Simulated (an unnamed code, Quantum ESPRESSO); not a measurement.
# Gate doping of 1T-NiTe2, 1 layer, part 2 of 7

Aim: where the induced charge goes and how the bands change when 1T-NiTe2, 1 layer is doped by a gate.

Quantum ESPRESSO 7.5; plane-wave DFT, PBE, GBRV ultrasoft pseudopotentials; geometry by the unnamed code with PAW datasets.

So far: Set-up; Relaxation with the unnamed code.

## 3. SCF with pw.x: neutral sheet, no gate

The neutral sheet is the reference for densities and bands.

Level of this step: plane-wave DFT, PBE, GBRV ultrasoft pseudopotentials (Quantum ESPRESSO 7.5).

g0.in

```
&control
  prefix = 'g0'
  outdir = './out'
  pseudo_dir = './pseudo'
  calculation = 'scf'
  tprnfor = .true.
  tefield = .true.
  dipfield = .true.
/
&system
  ibrav = 0
  nat = 3
  ntyp = 2
  ecutwfc = 40
  ecutrho = 200
  occupations = 'smearing'
  smearing = 'fd'
  degauss = 0.004
  edir = 3
  emaxpos = 0.224696
  eopreg = 0.01
  eamp = 0.0
  nbnd = 21
/
&electrons
  conv_thr = 1e-07
  mixing_beta = 0.4
  electron_maxstep = 120
  mixing_mode = 'local-TF'
/
ATOMIC_SPECIES
  Te  127.6000  te_pbe_v1.uspp.F.UPF
  Ni  58.6934  ni_pbe_v1.4.uspp.F.UPF
CELL_PARAMETERS angstrom
  3.78741583233186 0.00000000000000 0.00000000000000
  -1.89370791616593 3.27999832549477 0.00000000000000
  0.00000000000000 0.00000000000000 24.50396166100000
ATOMIC_POSITIONS crystal
  Te  0.666666666667 0.333333333333 0.444446763712
  Ni  -0.000000000000 0.000000000000 0.499999998952
  Te  0.333333333333 0.666666666667 0.555553237336
K_POINTS automatic
  12 12 1 0 0 0
```

Started as:

```
> OMP_NUM_THREADS=1 mpirun -n 4 pw.x -nk 4 -in g0.in > g0.out
```

The log of the run:

```text
Program PWSCF v.7.5 starts
[citation notice left out]

     Parallel version (MPI & OpenMP), running on       4 processor cores
     Number of MPI processes:                 4
     Threads/MPI process:                     1

     MPI processes distributed on     1 nodes
[...]
Current dimensions of program PWSCF are:
     Max number of different atomic species (ntypx) = 10
     Max number of k-points (npk) =  40000
     Max angular momentum in pseudopotentials (lmaxx) =  4
     Presently no symmetry can be used with electric field

     K-points division:     npool     =       4
     Subspace diagonalization in iterative solution of the eigenvalue problem:
     a serial algorithm will be used

     G-vector sticks info
     --------------------
     sticks:   dense  smooth     PW     G-vecs:    dense   smooth      PW
     Sum         703     559    187                98003    70273   12977

     Using Slab Decomposition

     bravais-lattice index     =            0
     lattice parameter (alat)  =       7.1572  a.u.
     unit-cell volume          =    2054.2321 (a.u.)^3
     number of atoms/cell      =            3
     number of atomic types    =            2
     number of electrons       =        30.00
     number of Kohn-Sham states=           21
     kinetic-energy cutoff     =      40.0000  Ry
     charge density cutoff     =     200.0000  Ry
     scf convergence threshold =      1.0E-07
     mixing beta               =       0.4000
     number of iterations used =            8  local-TF  mixing
     Exchange-correlation=  SLA  PW   PBX  PBC
                           (   1   4   3   4   0   0   0)

     celldm(1)=   7.157179  celldm(2)=   0.000000  celldm(3)=   0.000000
     celldm(4)=   0.000000  celldm(5)=   0.000000  celldm(6)=   0.000000

     crystal axes: (cart. coord. in units of alat)
               a(1) = (   1.000000   0.000000   0.000000 )
               a(2) = (  -0.500000   0.866025   0.000000 )
               a(3) = (   0.000000   0.000000   6.469837 )

     reciprocal axes: (cart. coord. in units 2 pi/alat)
               b(1) = (  1.000000  0.577350 -0.000000 )
               b(2) = (  0.000000  1.154701  0.000000 )
               b(3) = (  0.000000 -0.000000  0.154563 )

     PseudoPot. # 1 for Te read from file:
     ./pseudo/te_pbe_v1.uspp.F.UPF
     Pseudo is Ultrasoft + core correction, Zval =  6.0
     Generated by new atomic code, or converted to UPF format
     Using radial grid of  891 points,  5 beta functions with:
                l(1) =   0
                l(2) =   0
                l(3) =   1
                l(4) =   1
                l(5) =   2
     Q(r) pseudized with  6 coefficients,  rinner =    1.800   1.800   1.800
                                                       1.800   1.800

     PseudoPot. # 2 for Ni read from file:
     ./pseudo/ni_pbe_v1.4.uspp.F.UPF
     Pseudo is Ultrasoft + core correction, Zval = 18.0
     Generated by new atomic code, or converted to UPF format
     Using radial grid of  865 points,  6 beta functions with:
                l(1) =   0
                l(2) =   0
                l(3) =   1
                l(4) =   1
                l(5) =   2
                l(6) =   2
     Q(r) pseudized with 10 coefficients,  rinner =    0.980   0.980   0.980
                                                       0.980   0.980

     atomic species   valence    mass     pseudopotential
     Te                6.00   127.60000     Te( 1.00)
     Ni               18.00    58.69340     Ni( 1.00)

     No symmetry found

   Cartesian axes

     site n.     atom                  positions (alat units)
         1        Te     tau(   1) = (   0.5000000   0.2886751   2.8754979  )
         2        Ni     tau(   2) = (   0.0000000   0.0000000   3.2349183  )
         3        Te     tau(   3) = (  -0.0000000   0.5773503   3.5943387  )

     number of k points=    74  Fermi-Dirac smearing, width (Ry)=  0.0040
                       cart. coord. in units 2pi/alat
        k(    1) = (   0.0000000   0.0000000   0.0000000), wk =   0.0138889
        k(    2) = (   0.0000000   0.0962250   0.0000000), wk =   0.0277778
        k(    3) = (   0.0000000   0.1924501   0.0000000), wk =   0.0277778
        k(    4) = (   0.0000000   0.2886751   0.0000000), wk =   0.0277778
        k(    5) = (   0.0000000   0.3849002   0.0000000), wk =   0.0277778
        k(    6) = (   0.0000000   0.4811252   0.0000000), wk =   0.0277778
        k(    7) = (   0.0000000  -0.5773503   0.0000000), wk =   0.0138889
        k(    8) = (   0.0833333   0.0481125   0.0000000), wk =   0.0277778
        k(    9) = (   0.0833333   0.1443376   0.0000000), wk =   0.0277778
        k(   10) = (   0.0833333   0.2405626   0.0000000), wk =   0.0277778
[...]
k(   74) = (  -0.5000000  -0.8660254   0.0000000), wk =   0.0138889

     Dense  grid:    98003 G-vectors     FFT dimensions: (  36,  36, 216)

     Smooth grid:    70273 G-vectors     FFT dimensions: (  30,  30, 192)

     Check: negative core charge=   -0.000002

     Initial potential from superposition of free atoms

     starting charge      27.9996, renormalised to      30.0000

     negative rho (up, down):  1.421E-03 0.000E+00

     Adding external electric field

     Computed dipole along edir(3) :
        Dipole               -0.0000 Ry au,         -0.0000 Debye
        Dipole field         -0.0000 Ry au,

        Potential amp.        0.0000 Ry
        Total length         45.8427 bohr

     Starting wfcs are   21 randomized atomic wfcs

     Self-consistent Calculation

     iteration #  1     ecut=    40.00 Ry     beta= 0.40
     Davidson diagonalization with overlap
     ethr =  1.00E-02,  avg # of iterations =  7.3

     negative rho (up, down):  3.394E-02 0.000E+00

     Adding external electric field

     Computed dipole along edir(3) :
        Dipole                0.6310 Ry au,          1.6040 Debye
        Dipole field          0.0039 Ry au,

        Potential amp.       -0.3539 Ry
        Total length         45.8427 bohr

     total energy              =    -391.22436497 Ry
     estimated scf accuracy    <      48.05274580 Ry

     iteration #  2     ecut=    40.00 Ry     beta= 0.40
[...]
negative rho (up, down):  2.512E-02 0.000E+00

[...]
estimated scf accuracy    <       0.00023202 Ry

     iteration # 13     ecut=    40.00 Ry     beta= 0.40
[...]
negative rho (up, down):  2.836E-03 0.000E+00

[...]
Dipole               -0.0473 Ry au,         -0.1202 Debye
[...]
total energy              =    -396.30009915 Ry
     estimated scf accuracy    <       0.00025648 Ry

     iteration # 14     ecut=    40.00 Ry     beta= 0.40
[...]
negative rho (up, down):  3.036E-03 0.000E+00

[...]
Dipole               -0.0341 Ry au,         -0.0867 Debye
[...]
total energy              =    -396.30005305 Ry
     estimated scf accuracy    <       0.00025553 Ry

     iteration # 15     ecut=    40.00 Ry     beta= 0.40
[...]
negative rho (up, down):  2.364E-03 0.000E+00

[...]
Dipole               -0.0082 Ry au,         -0.0208 Debye
[...]
total energy              =    -396.30004885 Ry
     estimated scf accuracy    <       0.00015430 Ry

     iteration # 16     ecut=    40.00 Ry     beta= 0.40
[...]
negative rho (up, down):  2.209E-03 0.000E+00

[...]
Dipole               -0.0075 Ry au,         -0.0192 Debye
[...]
total energy              =    -396.30007324 Ry
     estimated scf accuracy    <       0.00006809 Ry

     iteration # 17     ecut=    40.00 Ry     beta= 0.40
[...]
negative rho (up, down):  1.453E-03 0.000E+00

[...]
Dipole               -0.0080 Ry au,         -0.0202 Debye
[...]
total energy              =    -396.30006334 Ry
     estimated scf accuracy    <       0.00005062 Ry

     iteration # 18     ecut=    40.00 Ry     beta= 0.40
[...]
negative rho (up, down):  1.225E-03 0.000E+00

[...]
Dipole               -0.0051 Ry au,         -0.0129 Debye
[...]
total energy              =    -396.30006612 Ry
     estimated scf accuracy    <       0.00000553 Ry

     iteration # 19     ecut=    40.00 Ry     beta= 0.40
[...]
negative rho (up, down):  1.214E-03 0.000E+00

[...]
Dipole               -0.0049 Ry au,         -0.0124 Debye
[...]
total energy              =    -396.30006663 Ry
     estimated scf accuracy    <       0.00000933 Ry

     iteration # 20     ecut=    40.00 Ry     beta= 0.40
[...]
negative rho (up, down):  1.273E-03 0.000E+00

[...]
Dipole               -0.0028 Ry au,         -0.0070 Debye
[...]
total energy              =    -396.30006542 Ry
     estimated scf accuracy    <       0.00000796 Ry

     iteration # 21     ecut=    40.00 Ry     beta= 0.40
[...]
negative rho (up, down):  1.285E-03 0.000E+00

[...]
Dipole               -0.0004 Ry au,         -0.0010 Debye
[...]
total energy              =    -396.30006597 Ry
     estimated scf accuracy    <       0.00000168 Ry

     iteration # 22     ecut=    40.00 Ry     beta= 0.40
[...]
negative rho (up, down):  1.273E-03 0.000E+00

[...]
Dipole               -0.0007 Ry au,         -0.0019 Debye
[...]
total energy              =    -396.30006615 Ry
     estimated scf accuracy    <       0.00000017 Ry

     iteration # 23     ecut=    40.00 Ry     beta= 0.40
[...]
negative rho (up, down):  1.274E-03 0.000E+00

[...]
Dipole               -0.0012 Ry au,         -0.0030 Debye
[...]
End of self-consistent calculation

          k = 0.0000 0.0000 0.0000 (  8739 PWs)   bands (ev):

  -105.1300 -65.5322 -65.5322 -65.5303 -14.6431 -12.6818  -6.1472  -4.9194
    -4.9193  -3.7025  -3.7025  -3.0870  -2.1136  -0.9405  -0.9405   0.2317
     0.2317   2.3473   2.6023   2.8788   3.1803

          k = 0.0000 0.0962 0.0000 (  8779 PWs)   bands (ev):

  -105.1300 -65.5324 -65.5323 -65.5302 -14.5634 -12.6383  -6.0763  -5.0306
    -4.8999  -3.7566  -3.7316  -3.1377  -2.0053  -1.4590  -1.1374  -0.1959
     0.2237   2.4662   2.7139   2.9867   3.5220

          k = 0.0000 0.1925 0.0000 (  8791 PWs)   bands (ev):

  -105.1300 -65.5326 -65.5324 -65.5302 -14.3296 -12.5186  -5.8782  -5.3251
    -4.8449  -4.0296  -3.8028  -3.3068  -2.3332  -1.7334  -1.5987  -0.9875
     0.1767   2.7540   2.9512   3.2577   3.4878

          k = 0.0000 0.2887 0.0000 (  8760 PWs)   bands (ev):

  -105.1300 -65.5329 -65.5325 -65.5302 -13.9595 -12.3582  -5.8146  -5.5962
    -4.7702  -4.6461  -3.8711  -3.4666  -2.8116  -2.1408  -2.0668  -1.1131
     0.0987   2.6776   3.2031   3.3312   3.7779

          k = 0.0000 0.3849 0.0000 (  8790 PWs)   bands (ev):

  -105.1300 -65.5332 -65.5326 -65.5301 -13.4919 -12.2257  -6.4686  -5.6433
    -4.8283  -4.7066  -3.8698  -3.5510  -3.1970  -2.6625  -2.6003  -0.8009
     0.0232   2.1230   3.3895   3.9075   4.3340

          k = 0.0000 0.4811 0.0000 (  8792 PWs)   bands (ev):

  -105.1300 -65.5334 -65.5326 -65.5301 -13.0069 -12.2145  -7.0855  -5.8832
    -4.6788  -4.6041  -3.7423  -3.5779  -3.4360  -3.1177  -2.9710  -0.6151
    -0.0279   1.7759   3.6347   3.9255   4.7538

[...]
the Fermi energy is    -1.3249 ev

!    total energy              =    -396.30006613 Ry
     estimated scf accuracy    <       0.00000005 Ry
     smearing contrib. (-TS)   =      -0.00099193 Ry
     internal energy E=F+TS    =    -396.29907420 Ry

     The total energy is F=E-TS. E is the sum of the following terms:
     one-electron contribution =   -1752.49650074 Ry
     hartree contribution      =     877.07950893 Ry
     xc contribution           =     -64.43436514 Ry
     ewald contribution        =     543.55228274 Ry
     electric field correction =       0.00000001 Ry

     convergence has been achieved in  23 iterations

     negative rho (up, down):  1.274E-03 0.000E+00

     Forces acting on atoms (cartesian axes, Ry/au):

     atom    1 type  1   force =     0.00000070    0.00000074   -0.00592795
     atom    2 type  2   force =    -0.00000177   -0.00000121   -0.00042180
     atom    3 type  1   force =     0.00000107    0.00000047    0.00634975

     Total force =     0.008697     Total SCF correction =     0.001420
     SCF correction compared to forces is large: reduce conv_thr to get better values

[...]
=------------------------------------------------------------------------------=
   JOB DONE.
=------------------------------------------------------------------------------=
```

Read from the output:

| Quantity | Value |
| --- | --- |
| free energy | -5391.9371 eV |
| energy at zero smearing | -5391.9303 eV |
| Fermi energy | -1.325 eV |
| dipole along the normal | -6.25e-4 e·Å |
| valence top, on the run's zero | -0.9405 eV |
| conduction bottom, on the run's zero | -1.392 eV |

By band count these two levels touch or overlap: there is no gap, and they are no band edges.

The run needed 23 iterations to bring the estimated error under 1e-07 Ry.

## 4. Density by pp.x

The density shows how far the electrons spill into the vacuum.

g0.rho.in

```
&inputpp
  prefix = 'g0'
  outdir = './out'
  filplot = 'g0.rho.dat'
  plot_num = 0
/
```

Started as:

```
> OMP_NUM_THREADS=1 mpirun -n 4 pp.x -in g0.rho.in > g0.rho.out
```

The log of the run:

```text
[banner, memory and clock lines left out]
Program POST-PROC v.7.5 starts

          URL

     ./out/g0.save/

     IMPORTANT: XC functional enforced from input :
     Exchange-correlation= PBE
                           (   1   4   3   4   0   0   0)
     Any further DFT definition will be discarded
     Please, verify this is what you really want

     Check: negative core charge=   -0.000002

     negative rho (up, down):  1.274E-03 0.000E+00

     Adding external electric field

     Computed dipole along edir(3) :
        Dipole               -0.0012 Ry au,         -0.0030 Debye
        Dipole field         -0.0000 Ry au,

        Potential amp.        0.0007 Ry
        Total length         45.8427 bohr

     Calling punch_plot, plot_num =   0
     Writing data to file  g0.rho.dat
     Message from routine chdens:
     namelist plot not found or invalid, exiting
```

Numbers from this step:

```
electrons by integration : 30.00 e
```

Mean over planes. The valence density, planar mean by z:

```tsv
z (Å)	valence density, planar mean (e/Å³)
5.0	0
7.5	2.7e-4
10.0	0.147
12.5	1.42
15.0	0.0506
17.5	7.7e-5
```

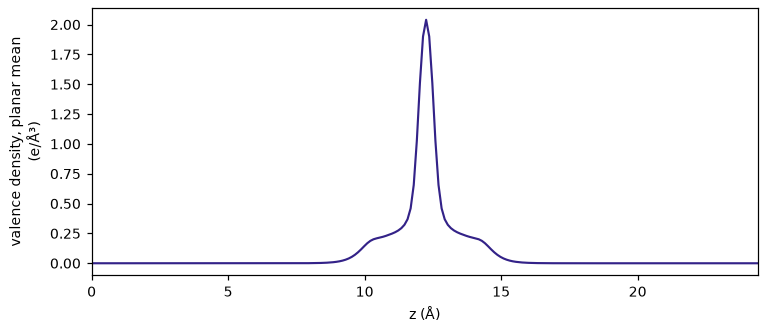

Valence density, planar mean, plotted against z.

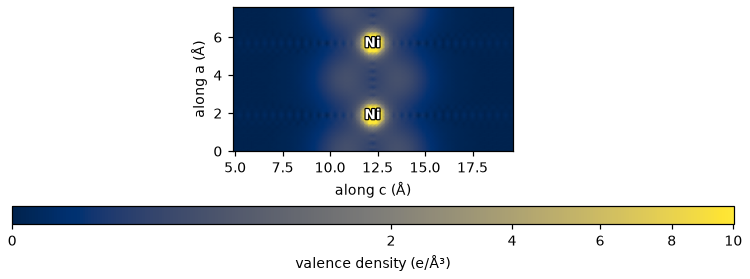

Valence density in the ca plane at fractional y = 0.000, with atoms of Ni within 0.2 Å of it. It is the smooth field of the valence electrons, not physical close to the nuclei. The map starts off the cell's origin, so that atoms lie inside it. The colour scale is stretched toward low values. The far vacuum is left out of the map.

## 5. Electrostatic potential

The neutral sheet's potential is written as the reference.

g0.pot.in

```
&inputpp
  prefix = 'g0'
  outdir = './out'
  filplot = 'g0.pot.dat'
  plot_num = 11
/
```

Started as:

```
> OMP_NUM_THREADS=1 mpirun -n 4 pp.x -in g0.pot.in > g0.pot.out
```

(Continued in part 3 of 7.)

[Logs are printed without paths, hosts, clocks, repeated set-up lines and the standing remarks that a program may print on its own settings, such as how far it seeks lower states.]

[Hosts, paths, dates, database ids (printed as entryN), source tags and the programs' standing remarks are cut or masked in the printed files.]

[Maps of the electrostatic potential energy from the unnamed code leave out the sawtooth potential of an applied field or a dipole correction, so their vacuum need not be flat; planar profiles and work functions include it.]
